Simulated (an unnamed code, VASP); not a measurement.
# TiSe2 (1T-TiSe2 monolayer): VASP beside the unnamed code

Wanted: the spread between two codes on one cell, functional and k mesh.

Calculated with the unnamed code; plane waves, with VASP 6.6.1 beside it; band structure at PBE with D3(BJ), spin-orbit coupling and single point at PBE with D3(BJ).

### 1. The structure

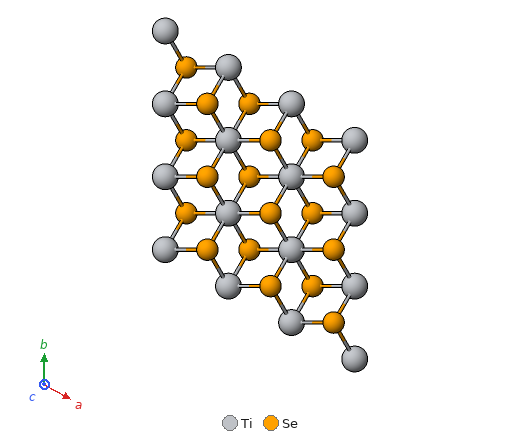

Start, viewed from above; titanium light grey, selenium orange. 3×3×1 cells are drawn. Some periodic images of atoms are drawn too.

The cell holds 3 atoms: 1 Ti and 2 Se. Cell: a = 3.462 Å, b = 3.462 Å, c = 22.000 Å, α = 90.0°, β = 90.0°, γ = 120.0°. Vacuum lies along c.

As a file:

```cif
data_structure
_symmetry_space_group_name_H-M 'P 1'
_symmetry_Int_Tables_number 1
_cell_length_a 3.4617
_cell_length_b 3.4617
_cell_length_c 22.0000
_cell_angle_alpha 90.000
_cell_angle_beta 90.000
_cell_angle_gamma 120.000
_cell_volume 228.32
loop_
_atom_site_label
_atom_site_type_symbol
_atom_site_fract_x
_atom_site_fract_y
_atom_site_fract_z
_atom_site_occupancy
Ti1 Ti 0.00000 0.00000 0.50000 1
Se2 Se 0.33333 0.66667 0.42842 1
Se3 Se 0.66667 0.33333 0.57158 1
```

### 2. The unnamed code: band structure, PBE with D3(BJ), spin-orbit coupling

The unnamed code runs on its fully relativistic PAW (standard-fr) files.

Levels along a path test the potential and the projectors away from the mesh points.

Input file input.yaml:

```yaml
crystal:
  lattice:
    - [3.4617157883, 0.0, 0.0]
    - [-1.7308578941, 2.9979338133, 0.0]
    - [0.0, 0.0, 22.0]
  atoms:
    - { symbol: Ti, position: [0.0, 0.0, 0.5] }
    - { symbol: Se, position: [0.3333333333, 0.6666666667, 0.4284213843] }
    - { symbol: Se, position: [0.6666666667, 0.3333333333, 0.5715786157] }
hamiltonian:
  xc: pbe
  pseudopotentials: { kind: paw_fr }
  dispersion: d3bj
magnetization:
  noncollinear: true
  spin_orbit: true
kpoints:
  mp_grid: { grid: [12, 12, 1] }
  band_path:
    path:
      - [0.0, 0.0, 0.0]
      - [0.03846, 0.0, 0.0]
      - [0.07692, 0.0, 0.0]
      - [0.15385, 0.0, 0.0]
      - [0.19231, 0.0, 0.0]
      - [0.26923, 0.0, 0.0]
      - [0.30769, 0.0, 0.0]
      - [0.34615, 0.0, 0.0]
      - [0.42308, 0.0, 0.0]
      - [0.46154, 0.0, 0.0]
      - [0.5, 0.0, 0.0]
      - [0.48718, 0.02564, 0.0]
      - [0.47436, 0.05128, 0.0]
      - [0.44872, 0.10256, 0.0]
      - [0.4359, 0.12821, 0.0]
      - [0.41026, 0.17949, 0.0]
      - [0.39744, 0.20513, 0.0]
      - [0.37179, 0.25641, 0.0]
      - [0.35897, 0.28205, 0.0]
      - [0.34615, 0.30769, 0.0]
      - [0.33333, 0.33333, 0.0]
      - [0.30769, 0.30769, 0.0]
      - [0.25641, 0.25641, 0.0]
      - [0.23077, 0.23077, 0.0]
      - [0.20513, 0.20513, 0.0]
      - [0.15385, 0.15385, 0.0]
      - [0.12821, 0.12821, 0.0]
      - [0.07692, 0.07692, 0.0]
      - [0.05128, 0.05128, 0.0]
      - [0.0, 0.0, 0.0]
    npoints: 1
scf:
  occupations: { method: gaussian, width: 0.03 }
  n_extra_bands: 14
efield:
  axis: 3
  dipole_correction: true
  ramp_width: 0.04
output:
  forces: true
  eigenvalues: true
```

Started as:

```
$ dft run input.yaml --threads 4 --pin off --max-ram 9216MiB --backend cpu --events-out ev --progress --plain --runs-dir out
```

Numbers of over 12 decimals in the logs are rounded to 6 here.

Output:

```text
scf.n_extra_bands = 14 over 44 filled bands (N_el = 44.0): the run solves 58 bands
Engine: dft, aarch64-unknown-linux-gnu
Pseudopotentials: kind: paw_fr
Pseudopotential: Ti, paw_fr, valence charge 12, recommended cutoff 420 eV (normal), Ti.paw#standard-fr
Pseudopotential: Se, paw_fr, valence charge 16, recommended cutoff 420 eV (normal), Se.paw#standard-fr
Functional definition: PBE
  parameter kappa = 0.804
  parameter beta = 0.066725
  exchange = pbe_x(kappa = kappa, mu = beta*pi^2/3)
  correlation = pbe_c(beta = beta)
non-collinear run that drives no moment, with spin-orbit: no starting moment large enough to seed its density (crystal.atoms[].spin), no starting occupations that ask for one, no magnetisation constraint and no magnetic field, so the semilocal B_xc is pinned to zero
Crystal: 3 atoms, lattice volume = 228.316 Å³
Basis set: ecut = 420 eV, 4459 PW (Γ), exchange–correlation on 48×48×300 points (8 copies of the dense FFT grid, shifted against one another)
Bands: 58, of which v1, the nominal top of the filled ones, is band 44 counted from 1 (43 counted from 0)
Symmetry: 6 space group operations + 6 with time reversal
k-points: 19 of 144 (time reversal used)
Projection manifold: j_resolved (fully-relativistic pseudo-atomic orbitals)
Non-local potential: Ti, projectors of the file, l = 0: 3, l = 1: 4, l = 2: 6, l = 3: 2
Non-local potential: Se, projectors of the file, l = 0: 2, l = 1: 4, l = 2: 6, l = 3: 2
PAW form: soft (Blöchl's): semilocal exchange-correlation on the pseudo side does not see the compensation charge
PAW one-centre angular grid: Ti, 590 points (default); XC on 96 Gauss nodes
PAW one-centre angular grid: Se, 590 points (default); XC on 96 Gauss nodes
Initial density: superposition of atomic densities (neutral atoms: chi_scale 0, normalization atom)
Initial wavefunctions: pseudopotential atomic-orbital guess
Functional: x = pbe(κ = 0.804, μ = 0.219515), c = pbe(β = 0.066725)
SCF iter   1: F=—  HF=-13442.969773 eV  |F-HF|=—  |Δ(HF+E_count)|=         —  Δρ=2.50e-2  dr2=1.83e0  dr2_m=0.00e0 (ungated)  ethr=3.10e-3  |M|=0.00e0 ∫|m|=0.00e0 μB  |m|>n=0.0e0 m-floor=0.0e0 τ_xc=0.0e0  β_m=1.00  p=0.000 e·Å  D=9.30e-14 V/Å  ΔV_dip=-0.00 eV  dr2_dipole=3.51e-7  V_vac-E_F(+/−)=6.60/6.60 eV  ⟨swp⟩=10.3  Hψ=5666  notcnv=0  defer=26
efield: sawtooth ramp at fractional position 0.9800 (placed from the atoms, in the widest stretch of the axis that holds none; the zero of the levels goes with the place), width 0.0400; the density the first Hamiltonian is built on has a dipole p = 0.000 e·Å; the dipole correction subtracts the counter field D = 9.30e-14 V/Å, which shifts the + side's vacuum level by -0.00 eV against the − side's; the planar-averaged density in the ramp window peaks in size at 1.0e-6 e/Å³
preconditioner: auto → LDOS  [insulator: Δε(μ)=0.046 eV  Ē_g=8.905 eV  σ=0.030 eV  W_gap=0.58  n_scr=14 (ndim 8)  ℏωp=9.8 eV  f_vac=0.688  D(μ)=1.01/eV (n_scr^D=6)  ε∞_Penn≈2.2  β→1.0]
spin=Noncollinear: LDOS preconditioning applied to the charge; magnetization (m_x, m_y, m_z) channels mix plain (no charge-response kernel on spin).
SCF iter   2: F=—  HF=-13443.231165 eV  |F-HF|=—  |Δ(HF+E_count)|=   2.61e-1  Δρ=3.16e-2  dr2=2.92e0  dr2_m=0.00e0 (ungated)  ethr=3.10e-3  |M|=0.00e0 ∫|m|=0.00e0 μB  |m|>n=0.0e0 m-floor=0.0e0 τ_xc=0.0e0  β_m=0.66  p=0.000 e·Å  D=1.36e-4 V/Å  ΔV_dip=-0.00 eV  dr2_dipole=1.26e-6  V_vac-E_F(+/−)=4.44/4.44 eV  ⟨swp⟩=3.1  Hψ=2401  notcnv=0  defer=136
SCF iter   3: F=—  HF=-13442.502525 eV  |F-HF|=—  |Δ(HF+E_count)|=   7.29e-1  Δρ=2.78e-3  dr2=3.32e-2  dr2_m=0.00e0 (ungated)  ethr=3.10e-3  |M|=0.00e0 ∫|m|=0.00e0 μB  |m|>n=0.0e0 m-floor=0.0e0 τ_xc=0.0e0  β_m=0.77  p=0.000 e·Å  D=5.21e-5 V/Å  ΔV_dip=-0.00 eV  dr2_dipole=1.39e-7  V_vac-E_F(+/−)=5.23/5.23 eV  ⟨swp⟩=2.4  Hψ=1545  notcnv=0  defer=136
SCF iter   4: F=—  HF=-13442.499740 eV  |F-HF|=—  |Δ(HF+E_count)|=   2.78e-3  Δρ=1.30e-3  dr2=1.21e-2  dr2_m=0.00e0 (ungated)  ethr=7.55e-5  |M|=0.00e0 ∫|m|=0.00e0 μB  |m|>n=0.0e0 m-floor=0.0e0 τ_xc=0.0e0  β_m=0.68  p=-0.000 e·Å  D=-6.72e-5 V/Å  ΔV_dip=0.00 eV  dr2_dipole=1.46e-7  V_vac-E_F(+/−)=5.39/5.38 eV  ⟨swp⟩=3.8  Hψ=2264  notcnv=0  defer=136
SCF iter   5: F=—  HF=-13442.498171 eV  |F-HF|=—  |Δ(HF+E_count)|=   1.57e-3  Δρ=2.80e-4  dr2=1.07e-4  dr2_m=0.00e0 (ungated)  ethr=2.75e-5  |M|=0.00e0 ∫|m|=0.00e0 μB  |m|>n=0.0e0 m-floor=0.0e0 τ_xc=0.0e0  β_m=0.80  p=-0.000 e·Å  D=-8.98e-6 V/Å  ΔV_dip=0.00 eV  dr2_dipole=7.46e-9  V_vac-E_F(+/−)=5.28/5.28 eV  ⟨swp⟩=2.0  Hψ=1324  notcnv=0  defer=136
SCF iter   6: F=—  HF=-13442.498255 eV  |F-HF|=—  |Δ(HF+E_count)|=   8.41e-5  Δρ=5.17e-5  dr2=5.67e-6  dr2_m=0.00e0 (ungated)  ethr=2.43e-7  |M|=0.00e0 ∫|m|=0.00e0 μB  |m|>n=0.0e0 m-floor=0.0e0 τ_xc=0.0e0  β_m=0.79  p=-0.000 e·Å  D=-1.23e-5 V/Å  ΔV_dip=0.00 eV  dr2_dipole=6.03e-8  V_vac-E_F(+/−)=5.28/5.28 eV  ⟨swp⟩=2.4  Hψ=1393  notcnv=0  defer=132
SCF iter   7: F=—  HF=-13442.498273 eV  |F-HF|=—  |Δ(HF+E_count)|=   1.79e-5  Δρ=1.10e-5  dr2=9.02e-7  dr2_m=0.00e0 (ungated)  ethr=1.29e-8  |M|=0.00e0 ∫|m|=0.00e0 μB  |m|>n=0.0e0 m-floor=0.0e0 τ_xc=0.0e0  β_m=0.71  p=0.000 e·Å  D=2.59e-5 V/Å  ΔV_dip=-0.00 eV  dr2_dipole=1.07e-7  V_vac-E_F(+/−)=5.28/5.28 eV  ⟨swp⟩=2.2  Hψ=1875  notcnv=0  defer=132
SCF iter   8: F=—  HF=-13442.498273 eV  |F-HF|=—  |Δ(HF+E_count)|=   1.45e-7  Δρ=5.53e-6  dr2=2.26e-7  dr2_m=0.00e0 (ungated)  ethr=2.05e-9  |M|=0.00e0 ∫|m|=0.00e0 μB  |m|>n=0.0e0 m-floor=0.0e0 τ_xc=0.0e0  β_m=0.64  p=-0.000 e·Å  D=-1.44e-5 V/Å  ΔV_dip=0.00 eV  dr2_dipole=3.49e-8  V_vac-E_F(+/−)=5.28/5.28 eV  ⟨swp⟩=2.7  Hψ=1612  notcnv=0  defer=132
SCF iter   9: F=-13442.498273 eV  HF=-13442.498273 eV  |F-HF|=2.63e-8  |Δ(HF+E_count)|=   3.88e-8  Δρ=2.00e-6  dr2=9.41e-9  dr2_m=0.00e0 (ungated)  ethr=2.27e-10  |M|=0.00e0 ∫|m|=0.00e0 μB  |m|>n=0.0e0 m-floor=0.0e0 τ_xc=0.0e0  p=0.000 e·Å  D=1.13e-6 V/Å  ΔV_dip=-0.00 eV  dr2_dipole=4.24e-11  V_vac-E_F(+/−)=5.28/5.28 eV  ⟨swp⟩=16.7  Hψ=5547  notcnv=0
SCF 1 converged in 9 iterations: F = -13442.498273 eV  dr2 = 9.41e-9
  greatest PAW one-centre occupation: 0.999 electrons in one spin orbital (limit 2), on the Se atom at site 1 (counted from 0), in its partial waves of l = 2
NSCF: frozen V_eff on 30 k-points
efield: sawtooth ramp at fractional position 0.9800 (kept from the solve that this one continues, or follows in the run), width 0.0400; the density the first Hamiltonian is built on has a dipole p = 0.000 e·Å; the dipole correction subtracts the counter field D = 1.13e-6 V/Å, which shifts the + side's vacuum level by -0.00 eV against the − side's; the planar-averaged density in the ramp window peaks in size at 1.6e-6 e/Å³
SCF converged after 9 iterations
Magnetization: |M| = 0.0000 μB,  M = (+0.0000, +0.0000, +0.0000) μB
Absolute magnetization: 0.0000 μB (∫|m|)
  site 0: m = (+0.0000, +0.0000, +0.0000) μB, |m| = 0.0000 μB  (R = 1.05 Å)
  site 1: m = (+0.0000, +0.0000, +0.0000) μB, |m| = 0.0000 μB  (R = 1.05 Å)
  site 2: m = (+0.0000, +0.0000, +0.0000) μB, |m| = 0.0000 μB  (R = 1.05 Å)
Free energy (F): -13442.498273 eV
Harris-Foulkes:  -13442.498273 eV  (|F-HF|=2.63e-8)
Internal energy: -13442.497830 eV  (E = F + TS)
E sigma→0 (E₀):  -13442.498051 eV
Entropy (-TS):   -0.000443 eV (-0.148 meV/atom)
Fermi energy:    -1.043401 eV
Dipole field:    D = -0.000007 V/Å  (p = -0.000009 e·Å, saw-weighted, corrected)
Work function:   Φ+ = 5.2759 eV   Φ− = 5.2758 eV
Levels:          The Fermi level and band energies are counted from a zero that moves with the ramp; work functions are not
--- Per-component energies (eV) ---
  E_band       = -1389.256844
  E_kinetic    = 510.160484
  E_local      = -42738.362711  (includes V_loc(G=0)·N_el)
  E_nonlocal   = -1184.627155
  E_hartree    = 21037.365386
  E_xc         = -307.114552
  E_vxc        = -319.882142  (∫ρ·V_xc dr)
  E_paw        = -4869.868613  (= ΣΔE_a)
  E_vpaw       = 268.718951  (= ΣTr[D̂ρ^β])
  E_aug_tail   = -0.001076  (compensation charges beyond the density's cutoff)
  E_efield     = 0.000000  (sawtooth field / dipole correction)
  E_vefield    = 0.000000  (∫n·V_field dr)
  E_ewald      = 14110.880544
  E_disp       = -0.930137  (pairwise vdW)
  E_smearing   = -0.000443  (= −TS)
  E_closure    = 0.000000  (closes the sum)
  Σ components = -13442.498273   (vs F -13442.498273, Δ=0.00e0)
--- Forces (eV/Å), atoms counted from 1 ---
  atom   1  Ti     0.00000000     0.00000000    -0.00000153
  atom   2  Se    -0.00000000    -0.00000000    -0.01771161
  atom   3  Se     0.00000000     0.00000000     0.01771627
  max |Σ_I F_I| component: 3.13e-6 eV/Å
--- Band table (eV; the first three rows and the last of 19) ---
  k-point 0: bands = [... 40 lower, -0.5095, -0.5095, -0.4648, -0.4648, -0.4605, -0.4605, -0.2513, -0.2513, ... 10 higher]
  k-point 1: bands = [... 40 lower, -1.3166, -1.3166, -0.9371, -0.9371, -0.3799, -0.3799, 0.0591, 0.0591, ... 10 higher]
  k-point 2: bands = [... 40 lower, -2.0641, -2.0641, -1.4252, -1.4252, -0.5073, -0.5073, 0.3789, 0.3789, ... 10 higher]
  k-point 18: bands = [... 40 lower, -3.3602, -3.3602, -3.3386, -3.3386, 0.3268, 0.3268, 0.4859, 0.4859, ... 10 higher]
```

The job ended after 40 s (4 threads of Arm Neoverse V1, shared host; peak memory 1.5 GiB).

Reading the cycles: dr2 is the Hartree energy of the density residual (eV), the measure of convergence; HF is the Harris–Foulkes estimate of the energy, which meets the free energy F at convergence.

(Part 1 of 2 ends here.)

[Lines on the potential files, build, host, timing and source positions are cut from VASP's logs without a mark.]

[Logs are printed without paths, hosts, clocks, repeated set-up lines and the standing remarks that a program may print on its own settings, such as how far it seeks lower states.]

[Hosts, paths, dates, database ids (printed as entryN), source tags and the programs' standing remarks are cut or masked in the printed files.]
